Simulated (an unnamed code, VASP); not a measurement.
# As (arsenene) in two plane-wave programs

Aim: how closely do two programs agree when they are given the same cell, functional and k mesh? Valence electrons are named where the data sets of a main pair hold unlike numbers.

Calculated with the unnamed code; plane waves, with VASP 6.6.1 beside it; band structure at PBE with D3(BJ), band structure at PBE with D3(BJ), spin-orbit coupling and single point at PBE with D3(BJ).

## 1. The starting structure

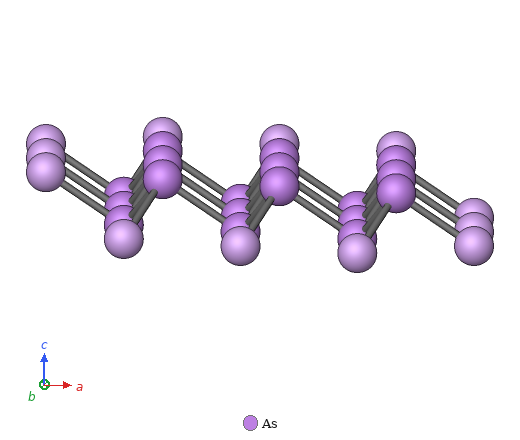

The cell as given, nearly edge on (arsenic purple). 3×3×1 cells are drawn. Some periodic images of atoms are drawn too.

The cell holds 2 atoms: 2 As. Its edges and angles: a = 3.573 Å, b = 3.573 Å, c = 22.000 Å, α = 90.0°, β = 90.0°, γ = 120.0°. Vacuum lies along c.

## 2. The unnamed code: band structure, PBE with D3(BJ)

The unnamed code runs on its default PAW (the set named soft_2) files.

The same path points are solved in both programs, so levels can be compared one by one.

Contents of input.yaml:

```yaml
crystal:
  lattice:
    - [3.5727533889, 0.0, 0.0]
    - [-1.7863766944, 3.0940951963, 0.0]
    - [0.0, 0.0, 22.0]
  atoms:
    - { symbol: As, position: [0.3333333333, 0.6666666667, 0.4680671379] }
    - { symbol: As, position: [0.6666666667, 0.3333333333, 0.5319328621] }
hamiltonian:
  xc: pbe
  pseudopotentials: { kind: paw }
  dispersion: d3bj
kpoints:
  mp_grid: { grid: [12, 12, 1] }
  band_path:
    path:
      - [0.0, 0.0, 0.0]
      - [0.03846, 0.0, 0.0]
      - [0.07692, 0.0, 0.0]
      - [0.15385, 0.0, 0.0]
      - [0.19231, 0.0, 0.0]
      - [0.26923, 0.0, 0.0]
      - [0.30769, 0.0, 0.0]
      - [0.34615, 0.0, 0.0]
      - [0.42308, 0.0, 0.0]
      - [0.46154, 0.0, 0.0]
      - [0.5, 0.0, 0.0]
      - [0.48718, 0.02564, 0.0]
      - [0.47436, 0.05128, 0.0]
      - [0.44872, 0.10256, 0.0]
      - [0.4359, 0.12821, 0.0]
      - [0.41026, 0.17949, 0.0]
      - [0.39744, 0.20513, 0.0]
      - [0.37179, 0.25641, 0.0]
      - [0.35897, 0.28205, 0.0]
      - [0.34615, 0.30769, 0.0]
      - [0.33333, 0.33333, 0.0]
      - [0.30769, 0.30769, 0.0]
      - [0.25641, 0.25641, 0.0]
      - [0.23077, 0.23077, 0.0]
      - [0.20513, 0.20513, 0.0]
      - [0.15385, 0.15385, 0.0]
      - [0.12821, 0.12821, 0.0]
      - [0.07692, 0.07692, 0.0]
      - [0.05128, 0.05128, 0.0]
      - [0.0, 0.0, 0.0]
    npoints: 1
scf:
  occupations: { method: gaussian, width: 0.03 }
  n_extra_bands: 7
efield:
  axis: 3
  dipole_correction: true
  ramp_width: 0.04
output:
  forces: true
  eigenvalues: true
```

Run with:

```
$ dft run input.yaml --threads 2 --pin off --max-ram 4608MiB --backend cpu --events-out ev --progress --plain --runs-dir out
```

Numbers of over 12 decimals in the logs are rounded to 6 here.

The log of the run:

```text
scf.n_extra_bands = 7 over 15 filled bands (N_el = 30.0): the run solves 22 bands
Engine: dft, aarch64-unknown-linux-gnu
Pseudopotentials: kind: paw
Pseudopotential: As, paw, valence charge 15, recommended cutoff 420 eV (normal), As.paw
Functional definition: PBE
  parameter kappa = 0.804
  parameter beta = 0.066725
  exchange = pbe_x(kappa = kappa, mu = beta*pi^2/3)
  correlation = pbe_c(beta = beta)
Crystal: 2 atoms, lattice volume = 243.198 Å³
Basis set: ecut = 420 eV, 4687 PW (Γ), exchange–correlation on 48×48×300 points (8 copies of the dense FFT grid, shifted against one another)
Bands: 22, of which v1, the nominal top of the filled ones, is band 15 counted from 1 (14 counted from 0)
Symmetry: 6 space group operations
k-points: 19 of 144 (time reversal used)
Non-local potential: As, projectors of the file, l = 0: 2, l = 1: 2, l = 2: 3, l = 3: 1
PAW form: soft (Blöchl's): semilocal exchange-correlation on the pseudo side does not see the compensation charge
PAW one-centre angular grid: As, 590 points (default); XC on 64 Gauss nodes
Initial density: superposition of atomic densities (neutral atoms: chi_scale 0, normalization atom), corrected by the library's trained network
Initial wavefunctions: pseudopotential atomic-orbital guess
Functional: x = pbe(κ = 0.804, μ = 0.219515), c = pbe(β = 0.066725)
SCF iter   1: F=—  HF=-9712.688047 eV  |F-HF|=—  |Δ(HF+E_count)|=         —  Δρ=7.87e-4  dr2=1.84e-3  ethr=1.77e-3  p=0.000 e·Å  D=1.62e-14 V/Å  ΔV_dip=-0.00 eV  dr2_dipole=1.28e-11  V_vac-E_F(+/−)=4.44/4.44 eV  ⟨swp⟩=6.9  Hψ=2281  notcnv=0  defer=1
efield: sawtooth ramp at fractional position 0.9800 (placed from the atoms, in the widest stretch of the axis that holds none; the zero of the levels goes with the place), width 0.0400; the density the first Hamiltonian is built on has a dipole p = 0.000 e·Å; the dipole correction subtracts the counter field D = 1.62e-14 V/Å, which shifts the + side's vacuum level by -0.00 eV against the − side's; the planar-averaged density in the ramp window peaks in size at 1.2e-6 e/Å³
preconditioner: auto → none  [insulator: Δε(μ)=1.514 eV  Ē_g=10.755 eV  σ=0.030 eV  W_gap=1.00  n_scr=12 (ndim 8)  ℏωp=7.5 eV  f_vac=0.760  D(μ)=0.00/eV (n_scr^D=0)  ε∞_Penn≈1.5]
SCF iter   2: F=—  HF=-9712.688505 eV  |F-HF|=—  |Δ(HF+E_count)|=   4.58e-4  Δρ=3.72e-4  dr2=3.39e-4  ethr=6.12e-6  p=-0.000 e·Å  D=-2.18e-6 V/Å  ΔV_dip=0.00 eV  dr2_dipole=9.42e-10  V_vac-E_F(+/−)=4.47/4.47 eV  ⟨swp⟩=2.0  Hψ=740  notcnv=0  defer=41
SCF iter   3: F=—  HF=-9712.688796 eV  |F-HF|=—  |Δ(HF+E_count)|=   2.90e-4  Δρ=9.55e-5  dr2=2.96e-5  ethr=1.13e-6  p=0.000 e·Å  D=3.93e-5 V/Å  ΔV_dip=-0.00 eV  dr2_dipole=6.75e-8  V_vac-E_F(+/−)=4.46/4.46 eV  ⟨swp⟩=3.4  Hψ=767  notcnv=0  defer=41
SCF iter   4: F=—  HF=-9712.688778 eV  |F-HF|=—  |Δ(HF+E_count)|=   1.79e-5  Δρ=3.76e-5  dr2=4.33e-6  ethr=9.85e-8  p=-0.000 e·Å  D=-1.05e-4 V/Å  ΔV_dip=0.00 eV  dr2_dipole=4.97e-7  V_vac-E_F(+/−)=4.47/4.47 eV  ⟨swp⟩=2.0  Hψ=685  notcnv=0  defer=41
SCF iter   5: F=—  HF=-9712.688792 eV  |F-HF|=—  |Δ(HF+E_count)|=   1.43e-5  Δρ=5.69e-5  dr2=7.12e-5  ethr=1.44e-8  p=0.001 e·Å  D=5.21e-4 V/Å  ΔV_dip=-0.01 eV  dr2_dipole=1.24e-5  V_vac-E_F(+/−)=4.46/4.47 eV  ⟨swp⟩=3.1  Hψ=762  notcnv=0  defer=41  recentre
SCF iter   6: F=—  HF=-9712.688783 eV  |F-HF|=—  |Δ(HF+E_count)|=   9.27e-6  Δρ=6.70e-6  dr2=1.16e-7  ethr=1.44e-8  p=-0.000 e·Å  D=-1.05e-5 V/Å  ΔV_dip=0.00 eV  dr2_dipole=4.82e-9  V_vac-E_F(+/−)=4.47/4.47 eV  ⟨swp⟩=2.9  Hψ=629  notcnv=0  defer=41
SCF iter   7: F=-9712.688783 eV  HF=-9712.688783 eV  |F-HF|=9.68e-9  |Δ(HF+E_count)|=   1.82e-7  Δρ=2.12e-6  dr2=1.18e-8  ethr=3.33e-10  p=-0.000 e·Å  D=-4.61e-7 V/Å  ΔV_dip=0.00 eV  dr2_dipole=1.75e-12  V_vac-E_F(+/−)=4.47/4.47 eV  ⟨swp⟩=12.0  Hψ=2273  notcnv=0
SCF 1 converged in 7 iterations: F = -9712.688783 eV  dr2 = 1.18e-8
  greatest PAW one-centre occupation: 0.999 electrons in one spin orbital (limit 2), on the As atom at site 0 (counted from 0), in its partial waves of l = 2
NSCF: frozen V_eff on 30 k-points
efield: sawtooth ramp at fractional position 0.9800 (kept from the solve that this one continues, or follows in the run), width 0.0400; the density the first Hamiltonian is built on has a dipole p = -0.000 e·Å; the dipole correction subtracts the counter field D = -4.61e-7 V/Å, which shifts the + side's vacuum level by +0.00 eV against the − side's; the planar-averaged density in the ramp window peaks in size at 1.7e-7 e/Å³
SCF converged after 7 iterations
Free energy (F): -9712.688783 eV
Harris-Foulkes:  -9712.688783 eV  (|F-HF|=9.68e-9)
Internal energy: -9712.688783 eV  (E = F + TS)
E sigma→0 (E₀):  -9712.688783 eV
Fermi energy:    -1.796560 eV
Dipole field:    D = 0.000001 V/Å  (p = 0.000002 e·Å, saw-weighted, corrected)
Work function:   Φ+ = 4.4664 eV   Φ− = 4.4665 eV
Levels:          The Fermi level and band energies are counted from a zero that moves with the ramp; work functions are not
--- Per-component energies (eV) ---
  E_band       = -833.597219
  E_kinetic    = 204.228331
  E_local      = -23734.752761  (includes V_loc(G=0)·N_el)
  E_nonlocal   = -1341.457371
  E_hartree    = 11864.857562
  E_xc         = -157.757644
  E_vxc        = -157.361074  (∫ρ·V_xc dr)
  E_paw        = -3669.147477  (= ΣΔE_a)
  E_vpaw       = 466.034479  (= ΣTr[D̂ρ^β])
  E_aug_tail   = 0.000014  (compensation charges beyond the density's cutoff)
  E_efield     = 0.000000  (sawtooth field / dipole correction)
  E_vefield    = 0.000000  (∫n·V_field dr)
  E_ewald      = 7121.763866
  E_disp       = -0.423303  (pairwise vdW)
  E_smearing   = -0.000000  (= −TS)
  E_closure    = 0.000000  (closes the sum)
  Σ components = -9712.688783   (vs F -9712.688783, Δ=0.00e0)
--- Forces (eV/Å), atoms counted from 1 ---
  atom   1  As     0.00000000    -0.00000000     0.09635616
  atom   2  As    -0.00000000     0.00000000    -0.09635494
  max |Σ_I F_I| component: 1.22e-6 eV/Å
--- Band table (eV; the first three rows and the last of 19) ---
  k-point 0: bands = [... 11 lower, -9.9148, -3.3156, -2.5561, -2.5561, -0.5230, 0.9287, 0.9287, 2.1603, ... 3 higher]
  k-point 1: bands = [... 11 lower, -9.8953, -3.4669, -3.2672, -2.7701, 0.0690, 0.8263, 1.1412, 2.3032, ... 3 higher]
  k-point 2: bands = [... 11 lower, -9.8829, -4.8332, -3.2423, -3.1588, -0.3314, 1.5264, 1.5508, 2.6471, ... 3 higher]
  k-point 18: bands = [... 11 lower, -12.5946, -7.0631, -4.6934, -4.6934, -0.7285, 1.9103, 1.9103, 5.4505, ... 3 higher]
```

It took 7.6 s on 2 threads of Arm Neoverse V2, shared host; peak memory 0.42 GiB; 15 s of CPU time.

Reading the cycles: dr2 is the Hartree energy of the density residual (eV), the measure of convergence; HF is the Harris–Foulkes estimate of the energy, which meets the free energy F at convergence.

## 3. VASP: band structure, PBE with D3(BJ)

The same cell, functional, mesh and smearing now go to VASP, with its own data sets.

Lines of VASP's logs that name or quote its potential files are left out.

Contents of INCAR:

```
SYSTEM = As
PREC = Normal
ENCUT = 350
EDIFF = 1E-06
NELM = 120
ISMEAR = 0
SIGMA = 0.03
LREAL = .FALSE.
ALGO = Fast
GGA = PE
IVDW = 12
NBANDS = 11
LORBIT = 11
LWAVE = .FALSE.
LCHARG = .TRUE.
IDIPOL = 3
LDIPOL = .TRUE.
DIPOL = 0.5 0.5 0.5
LVHAR = .TRUE.
LVACPOTAV = .TRUE.
NEDOS = 1500
LELF = .TRUE.
```

Contents of POSCAR:

```
As
1.0
    3.5727533889      0.0000000000      0.0000000000
   -1.7863766944      3.0940951963      0.0000000000
    0.0000000000      0.0000000000     22.0000000000
As
2
Direct
    0.3333333333      0.6666666667      0.4680671379
    0.6666666667      0.3333333333      0.5319328621
```

Contents of KPOINTS:

```
Automatic mesh
0
Gamma
12 12 1
0 0 0
```

Contents of KPOINTS_OPT:

```
Line mode
14
Line-mode
Reciprocal
  0.00000000   0.00000000   0.00000000 GAMMA
  0.50000000   0.00000000   0.00000000 M

  0.50000000   0.00000000   0.00000000 M
  0.33333333   0.33333333   0.00000000 K

  0.33333333   0.33333333   0.00000000 K
  0.00000000   0.00000000   0.00000000 GAMMA
```

The projector-augmented-wave data sets are As (PBE family, release 64).

Run with:

```
$ mpirun -np 4 vasp_std
```

The log of the run:

```text
[banner, memory and clock lines left out]
running    4 mpi-ranks, on    1 nodes
 distrk:  each k-point on    4 cores,    1 groups
 distr:  one band on    1 cores,    4 groups

 POSCAR found type information on POSCAR As
 POSCAR found :  1 types and       2 ions
 LDA part: xc-table for (Slater+PW92), standard interpolation
|                                                                             |
|           W    W    AA    RRRRR   N    N  II  N    N   GGGG   !!!           |
|           W    W   A  A   R    R  NN   N  II  NN   N  G    G  !!!           |
|           W    W  A    A  R    R  N N  N  II  N N  N  G       !!!           |
|           W WW W  AAAAAA  RRRRR   N  N N  II  N  N N  G  GGG   !            |
|           WW  WW  A    A  R   R   N   NN  II  N   NN  G    G                |
|           W    W  A    A  R    R  N    N  II  N    N   GGGG   !!!           |
|                                                                             |
|     The number of bands has been changed from the values supplied in        |
|     The orbitals not found in the WAVECAR file will be initialized with     |
|     random numbers, which is usually adequate. For correlated               |
|     calculations, however, you should redo the groundstate calculation.     |
|     I found NBANDS = 11. Now, NBANDS = 12.                                  |
|                                                                             |

 POSCAR, INCAR and KPOINTS ok, starting setup
 FFT: planning ... GRIDC
 FFT: planning ... GRID_SOFT
 FFT: planning ... GRID
 WAVECAR not read
 entering main loop
       N       E                     dE             d eps       ncg     rms          rms(c)
DAV:   1     0.518305260855E+02    0.51831E+02   -0.24825E+03   456   0.407E+02
DAV:   2    -0.440523614213E+01   -0.56236E+02   -0.50135E+02   704   0.829E+01
DAV:   3    -0.931888497654E+01   -0.49136E+01   -0.48941E+01   640   0.322E+01
DAV:   4    -0.939129611849E+01   -0.72411E-01   -0.72398E-01   588   0.453E+00
DAV:   5    -0.939210002759E+01   -0.80391E-03   -0.80391E-03   644   0.435E-01    0.332E+00
RMM:   6    -0.934851906183E+01    0.43581E-01   -0.16172E-02   550   0.658E-01    0.198E+00
RMM:   7    -0.932459966011E+01    0.23919E-01   -0.43154E-02   598   0.111E+00    0.124E-01
RMM:   8    -0.932464930264E+01   -0.49643E-04   -0.31250E-03   603   0.364E-01    0.321E-02
RMM:   9    -0.932458556204E+01    0.63741E-04   -0.61277E-04   631   0.149E-01    0.282E-02
RMM:  10    -0.932454197619E+01    0.43586E-04   -0.17348E-04   608   0.661E-02    0.365E-02
RMM:  11    -0.932458457757E+01   -0.42601E-04   -0.50155E-05   637   0.357E-02    0.130E-02
RMM:  12    -0.932480771571E+01   -0.22314E-03   -0.47383E-05   619   0.262E-02    0.297E-03
RMM:  13    -0.932485344249E+01   -0.45727E-04   -0.13012E-05   600   0.129E-02    0.239E-03
RMM:  14    -0.932492778260E+01   -0.74340E-04   -0.44049E-06   550   0.675E-03    0.722E-04
RMM:  15    -0.932494343752E+01   -0.15655E-04   -0.11586E-06   528   0.307E-03    0.116E-03
RMM:  16    -0.932495090100E+01   -0.74635E-05   -0.44256E-07   511   0.197E-03    0.132E-04
RMM:  17    -0.932495190091E+01   -0.99991E-06   -0.64065E-08   399   0.989E-04
|                                                                             |
|           W    W    AA    RRRRR   N    N  II  N    N   GGGG   !!!           |
|           W    W   A  A   R    R  NN   N  II  NN   N  G    G  !!!           |
|           W    W  A    A  R    R  N N  N  II  N N  N  G       !!!           |
|           W WW W  AAAAAA  RRRRR   N  N N  II  N  N N  G  GGG   !            |
|           WW  WW  A    A  R   R   N   NN  II  N   NN  G    G                |
|           W    W  A    A  R    R  N    N  II  N    N   GGGG   !!!           |
|                                                                             |
|     Did not find any points to average over, which means that no vacuum     |
|     field-free region was found. Please increase the size of  your cell     |
|     in the dimension of the dipole correction to obtain accurate            |
|     workfunction values.                                                    |
|                                                                             |

   1 F= -.97482221E+01 E0= -.97482221E+01  d E =-.813684E-12
 Start KPOINTS_OPT (optional k-point list driver)
k-point batch [1-19\42]
       N       E                     dE             ncg
DAV:   1    -0.571724036015E+03   -0.36806E+04      456
DAV:   2    -0.156113385050E+04   -0.98941E+03      768
DAV:   3    -0.164664280935E+04   -0.85509E+02      648
DAV:   4    -0.164768525483E+04   -0.10424E+01      532
DAV:   5    -0.164769883190E+04   -0.13577E-01      680
DAV:   6    -0.164769890073E+04   -0.68829E-04      572
DAV:   7    -0.164769890194E+04   -0.12139E-05      700
DAV:   8    -0.164769890195E+04   -0.55315E-08      432
[...]
k-point batch [39-42\42]
       N       E                     dE             ncg
DAV:   1     0.336637843104E+04   -0.19236E+03       96
DAV:   2     0.321881751260E+04   -0.14756E+03      156
DAV:   3     0.320370931124E+04   -0.15108E+02      148
DAV:   4     0.320353859645E+04   -0.17071E+00      112
DAV:   5     0.320353567623E+04   -0.29202E-02      124
DAV:   6     0.320353565119E+04   -0.25043E-04      116
DAV:   7     0.320353565087E+04   -0.31909E-06      132
```

OUTCAR, selected parts (step 3):

```text
ion  position               nearest neighbor table
   1  0.333  0.667  0.468-   2 2.50   2 2.50   2 2.50
   2  0.667  0.333  0.532-   1 2.50   1 2.50   1 2.50

  LATTYP: Found a hexagonal cell.
 ALAT       =     3.5727533889
 C/A-ratio  =     6.1577158021

 Subroutine GETGRP returns: Found 12 space group operations
 (whereof 12 operations were pure point group operations)

The static configuration has the point symmetry D_3d.

 Found     19 irreducible k-points:

   k-points           NKPTS =     19   k-points in BZ     NKDIM =     19   number of bands    NBANDS=     12

   dimension x,y,z NGX =    16 NGY =   16 NGZ =  108
   dimension x,y,z NGXF=    32 NGYF=   32 NGZF=  216

   ENCUT  =  350.0 eV  25.72 Ry    5.07 a.u.   5.45  5.45 33.56*2*pi/ulx,y,z

   NELECT =      10.0000    total number of electrons

 k-points in reciprocal lattice and weights: Automatic mesh
   0.00000000  0.00000000  0.00000000       0.007
   0.08333333  0.00000000  0.00000000       0.042
   0.16666667  0.00000000  0.00000000       0.042
   0.25000000  0.00000000  0.00000000       0.042
   0.33333333  0.00000000  0.00000000       0.042
   0.41666667  0.00000000  0.00000000       0.042
   0.50000000  0.00000000  0.00000000       0.021
   0.08333333  0.08333333  0.00000000       0.042
   0.16666667  0.08333333  0.00000000       0.083
[...]
0.33333333  0.25000000  0.00000000       0.083
   0.33333333  0.33333333  0.00000000       0.014

 dipolmoment           0.000000      0.000000      0.000000 electrons x Angstroem

 average (electrostatic) potential at core
       1 -57.8436       2 -57.8436

 E-fermi :  -3.3825

 k-point     1 :       0.0000    0.0000    0.0000
  band No.  band energies     occupation
      1     -17.1902      2.00000
      2     -10.8381      2.00000
      3      -4.2480      2.00000
      4      -3.5150      2.00000
      5      -3.5150      2.00000
      6      -1.5007      0.00000
      7      -0.0251      0.00000
      8      -0.0251      0.00000
      9       1.2210      0.00000
     10       1.4427      0.00000
    ...

 k-point     2 :       0.0833    0.0000    0.0000
  band No.  band energies     occupation
      1     -17.0957      2.00000
      2     -10.8190      2.00000
      3      -4.4310      2.00000
      4      -4.1990      2.00000
      5      -3.7294      2.00000
      6      -0.8996      0.00000
      7      -0.1275      0.00000
      8       0.1890      0.00000
      9       1.3624      0.00000
     10       1.5556      0.00000
    ...

 k-point     3 :       0.1667    0.0000    0.0000
  band No.  band energies     occupation
      1     -16.8151      2.00000
      2     -10.8086      2.00000
      3      -5.7990      2.00000
      4      -4.2024      2.00000
      5      -4.0888      2.00000
      6      -1.2892      0.00000
      7       0.5727      0.00000
      8       0.6025      0.00000
      9       1.7052      0.00000
     10       1.9108      0.00000
    ...

 Edisp (eV)   -0.42327

  Total       0.00272     0.00272    -0.00914     0.00000    -0.00000     0.00000
  in kB       0.01795     0.01795    -0.06018     0.00000    -0.00000     0.00000
  external pressure =       -0.01 kB  Pullay stress =        0.00 kB

  energy-cutoff  :      350.00
  volume of cell :      243.20
      direct lattice vectors                 reciprocal lattice vectors
     3.572753389  0.000000000  0.000000000     0.279896173  0.161598131  0.000000000
    -1.786376694  3.094095196  0.000000000     0.000000000  0.323196261  0.000000000
     0.000000000  0.000000000 22.000000000     0.000000000  0.000000000  0.045454545

 POSITION                                       TOTAL-FORCE (eV/Angst)
 -----------------------------------------------------------------------------------
     -0.00000      2.06273     10.29748        -0.000000      0.000000      0.000711
      1.78638      1.03137     11.70252         0.000000     -0.000000     -0.000711
 -----------------------------------------------------------------------------------
    total drift:                               -0.000000      0.000000      0.000000

  FREE ENERGIE OF THE ION-ELECTRON SYSTEM (eV)
  ---------------------------------------------------
  free  energy   TOTEN  =        -9.7482221317 eV

  energy  without entropy=       -9.7482221317  energy(sigma->0) =       -9.74822213

 vacuum level on the upper side and lower side of the slab         1.736         1.736

 total charge
# of ion       s       p       d       tot
------------------------------------------
    1        1.295   1.377   0.043   2.715
    2        1.295   1.377   0.043   2.715
--------------------------------------------------
tot          2.590   2.754   0.086   5.429

[... 3 further parts left out ...]
```

(Continued in part 2 of 2.)

[Lines on the potential files, build, host, timing and source positions are cut from VASP's logs without a mark.]

[Logs are printed without paths, hosts, clocks, repeated set-up lines and the standing remarks that a program may print on its own settings, such as how far it seeks lower states.]

[Hosts, paths, dates, database ids (printed as entryN), source tags and the programs' standing remarks are cut or masked in the printed files.]
